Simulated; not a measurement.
# Single-point calculation of C3H8OZn

The run: single-point calculation of C3H8OZn, SMILES CC(C)[O][ZnH]. Method and program: RKS r2SCAN0/aug-cc-pVDZ.

The geometry comes from this level: PBE0-D4/def2-TZVP.

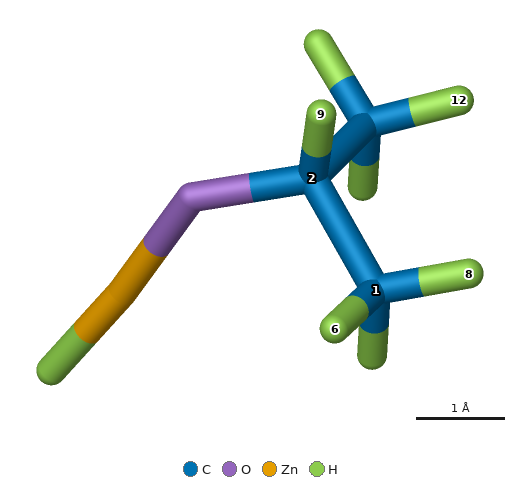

Figure 1. The input geometry (stick view, seen at a tilt; atoms are numbered from 1 in the order of the input). Sticks mark near contacts. Bond lengths as drawn: C–C 1.52 Å, C–H 1.09 to 1.10 Å, C–O 1.40 Å, H–Zn 1.51 Å and O–Zn 1.78 Å.

Input file
```yaml
crystal:
  periodic: [true, true, true]
  atoms:
    - {symbol: C, position_ang: [-1.270519, -0.580032, -0.318901]}
    - {symbol: C, position_ang: [-0.184214, -0.180892, 0.665054]}
    - {symbol: C, position_ang: [1.150847, -0.810025, 0.305423]}
    - {symbol: O, position_ang: [-0.080161, 1.210527, 0.776277]}
    - {symbol: Zn, position_ang: [0.338086, 2.372388, -0.499679]}
    - {symbol: H, position_ang: [-2.216150, -0.103389, -0.053461]}
    - {symbol: H, position_ang: [-0.998499, -0.264157, -1.333788]}
    - {symbol: H, position_ang: [-1.420593, -1.662969, -0.336281]}
    - {symbol: H, position_ang: [-0.475875, -0.551766, 1.659471]}
    - {symbol: H, position_ang: [1.920504, -0.496107, 1.013140]}
    - {symbol: H, position_ang: [1.459597, -0.497601, -0.699868]}
    - {symbol: H, position_ang: [1.096646, -1.902088, 0.313185]}
    - {symbol: H, position_ang: [0.680320, 3.466101, -1.490571]}
basis:
  gaussian: {orbitals: aug-cc-pVDZ, final_grid: {core_spheres: 8, valence_spheres: 7, degree: 23}}
hamiltonian: {xc: {name: r2SCAN0}}
```

Machine: 4 threads of Arm Neoverse V2, 23 GiB of memory available, shared host.

Run as:
```bash
dft run in.yaml --threads 4 --pin off --events-out ev --progress --plain --max-ram 11315MiB
```

Log
```
Error: YAML parse error: error: line 2 column 3: crystal: missing field `lattice` (a structure is typed as `lattice` and `atoms`, a molecule's as `atoms` in Å alone, or read from a run's directory, `checkpoint`)
 --> <input>:2:3
  |
1 | crystal:
2 |   periodic: [true, true, true]
  |   ^ crystal: missing field `lattice` (a structure is typed as `lattice` and `atoms`, a molecule's as `atoms` in Å alone, or read from a run's directory, `checkpoint`)
3 |   atoms:
4 |     - {symbol: C, position_ang: [-1.270519, -0.580032, -0.318901]}
  |
```

Outcome

| quantity | value |
| --- | --- |
| outcome | refused by the program |

Diagnosis

This input holds a deliberate fault: periodic. The program refused the input: “YAML parse error: error: line 2 column 3: crystal: missing field `lattice` (a structure is typed as `lattice` and `atoms`, a molecule's as `atoms` in Å alone, or read from a run's directory, `checkpoint`) --> <input>:2:3 | 1 | crystal: 2 | periodic: [true, true, true] | ^ crystal: missing field `lattice` (a structure …”

The run behind this (13 atoms in its input) lasted 0.05 s of wall time on 4 threads of Arm Neoverse V2. The machine was shared, so the time is rough. The program was a development build.
